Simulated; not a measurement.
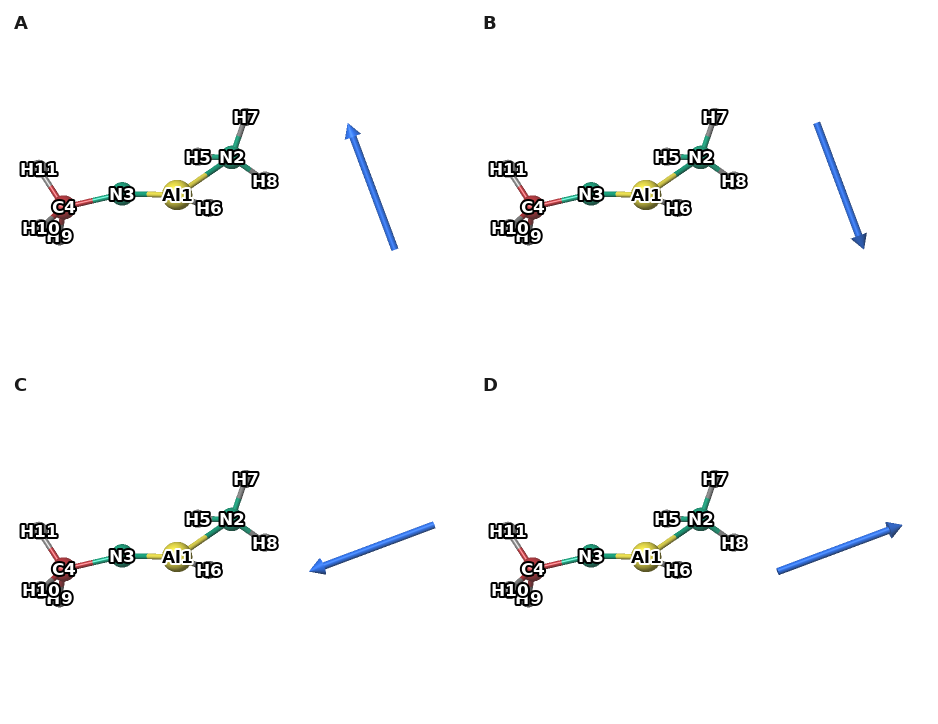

The same molecule four times, each with an arrow. The geometry was computed by an optimisation with PBE0-D4/def2-TZVP. Method: RKS PBE0-D4/def2-TZVP.

Which arrow points along the dipole moment, from the negative to the positive end?

D. The dipole moment is 5.29 D; it points from the side of H10 to the side of H7, H8 (the outermost atoms at the two ends).

Cost: the PBE0-D4/def2-TZVP run behind this (11 atoms in its input) took 18 s (wall time) on 4 threads of Arm Neoverse V1. The host was shared, and the program was a development build.
